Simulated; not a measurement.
```xyz
6
charge -1, multiplicity 1
O    -0.1237    1.3069   -0.8987
C    -0.1002    0.1576   -0.0609
C     0.9193   -0.6756   -0.0110
Na    1.3148   -2.6100    1.2012
H    -0.9730    1.7356   -0.7441
H    -1.0372    0.0857    0.5135
```

What structure does this define?

The species is C2H2NaO(-). All atoms lie on one plane. Coordination: 1 O bent; 1 C trigonal planar; 1 C bent.

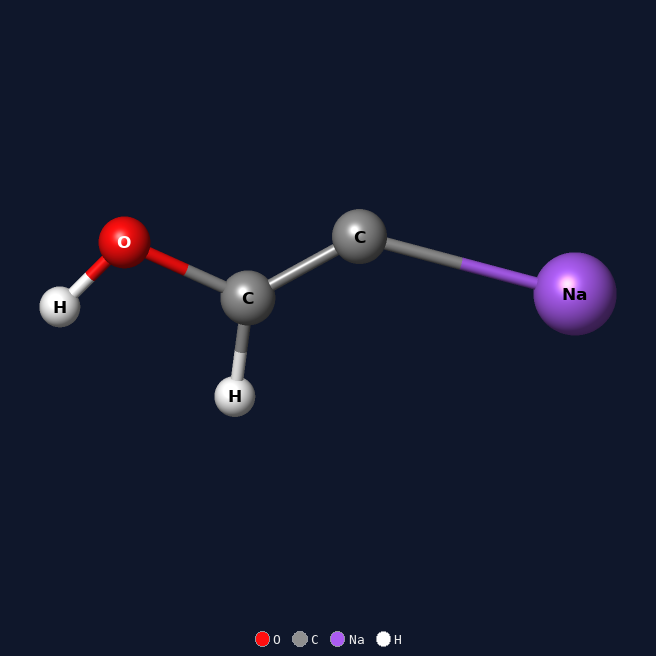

The picture comes from a calculation with the program.

Cost: the wB97M-V/def2-TZVPPD run behind this (6 atoms in its input) needed 12 s of wall time on 2 threads of Arm Neoverse V2. The host was shared, so the time is rough. The program was a development build.
